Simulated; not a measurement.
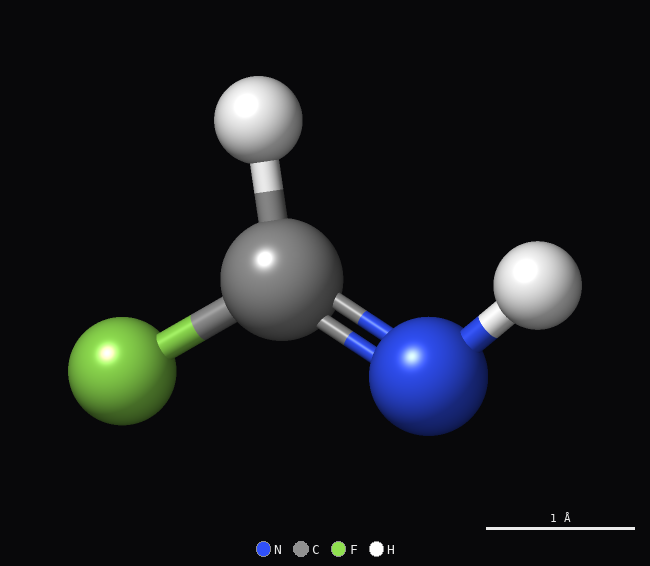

Starting geometry of the run.

Input file:

```yaml
crystal:
  periodic: [false, false, false]
  atoms:
    - {symbol: N, position_ang: [-0.719915, -0.454394, -0.439799]}
    - {symbol: C, position_ang: [0.296468, -0.034526, 0.137289]}
    - {symbol: F, position_ang: [1.242446, -0.884843, 0.520813]}
    - {symbol: H, position_ang: [-1.343939, 0.314087, -0.667296]}
    - {symbol: H, position_ang: [0.574840, 0.985975, 0.407593]}
basis:
  gaussian: {orbitals: def2-SVP}
hamiltonian: {xc: {name: PBE}}
md: {timestep: 0.5 fs, n_steps: 50, ensemble: nvt_nose_hoover, temperature: 1500, initial_velocities: maxwell_boltzmann, seed: 623}
```

Command:

```sh
dft run in.yaml --threads 2 --pin off --events-out ev --progress --plain --max-ram 4352MiB
```

What the program printed (its end):

```
mean field -5265.78794696 eV, -193.5141377715 hartree, gradient 1.7e-5 eV, S^2 0.000000; 1 other end points of the search recorded, 0 dependent functions left out
the calculation of the forces begins
reference -5265.78796592 eV, -193.5141384683 hartree; 12, 12 occupied and 40, 40 virtual orbitals, 594 factors
md step    50: t =    25.00 fs  T =   704.0 K  F+E_penalty+E_count = -5265.78794696 eV  E_kin = 0.273012 eV  conserved = -5265.52402410 eV  (27 SCF iters)
Total energy: -5265.78796592 eV, -193.5141384683 hartree
Atom 0 at    -0.751217    -0.475839    -0.447963 Å, force     2.237330     2.089384     0.859138 eV/Å
Atom 1 at     0.347892    -0.029104     0.130998 Å, force    -4.288885     1.042741    -0.643566 eV/Å
Atom 2 at     1.236830    -0.884291     0.522269 Å, force     1.378754    -0.396726     0.433123 eV/Å
Atom 3 at    -1.274537     0.428790    -0.603692 Å, force     0.000515    -0.854866    -0.064379 eV/Å
Atom 4 at     0.433492     1.094244     0.504955 Å, force     0.672286    -1.880533    -0.584316 eV/Å
Dipole moment:     0.040524     0.513085     0.103381 e Å
```

The calculation finished and met its thresholds.

The run behind this (5 atoms in its input) took 19 s of wall time on 2 threads of Arm Neoverse V2. The host was shared, so the time is rough. The program was a development build.
